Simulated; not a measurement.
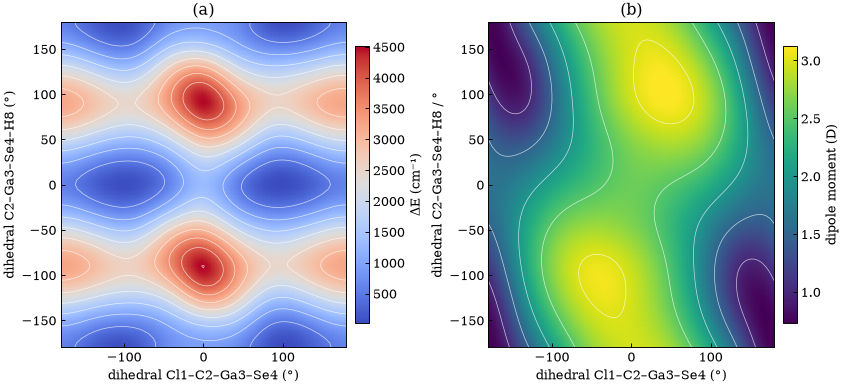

CH4ClGaSe, SMILES Cl[CH2][GaH][SeH]. Coordinates scanned: (1) dihedral Cl1–C2–Ga3–Se4; (2) dihedral C2–Ga3–Se4–H8. Nothing is relaxed (all other coordinates rigid). Grid: 8 × 8 points. Energies: cm⁻¹, counted from the relaxed molecule at the same level. The calculation used an electronic-structure code, RHF/def2-SVP.

Panel (a) is the energy and panel (b) the computed dipole moment on the same grid.

Drawn: a smooth colour map with a few white contour lines. Between grid points the surface is interpolated.

Question: How does the dipole moment vary over the map, and what is it at the lowest grid point?

Answer: Leaving out the highest fifth of the energies, it runs from 0.73 D at dihedral Cl1–C2–Ga3–Se4 = −180°, dihedral C2–Ga3–Se4–H8 = −180° to 3.07 D at dihedral Cl1–C2–Ga3–Se4 = 45°, dihedral C2–Ga3–Se4–H8 = 135°. At the lowest grid point, dihedral Cl1–C2–Ga3–Se4 = 90°, dihedral C2–Ga3–Se4–H8 = 0°, it is 2.29 D.

```
dihedral C2–Ga3–Se4–H8 ↓, dihedral Cl1–C2–Ga3–Se4 →  −180  −135   −90   −45     0    45    90   135
                                                135  0.87  0.94  1.85  2.57  2.98  3.07  2.71  1.90
                                                 90  1.20  0.94  1.70  2.45  2.93  3.12  2.90  2.19
                                                 45  1.53  1.41  1.84  2.33  2.68  2.82  2.69  2.18
                                                  0  1.63  1.84  2.21  2.45  2.59  2.51  2.29  1.91
                                                −45  1.49  2.09  2.60  2.76  2.67  2.39  1.93  1.46
                                                −90  1.13  2.08  2.80  3.06  2.91  2.50  1.80  1.02
                                               −135  0.82  1.80  2.62  3.00  2.96  2.61  1.93  1.04
                                               −180  0.73  1.37  2.22  2.77  2.96  2.82  2.30  1.47
```

Timing: the run behind this (8 atoms in its input) took 6.4 min on one thread of Intel Xeon Platinum 8488C (Sapphire Rapids). Command: `dft run input.yaml --threads 1 --pin off --max-ram 2560MiB --backend cpu --events-out ev --progress --plain --runs-dir out`. The host was shared, and the program was a development build.
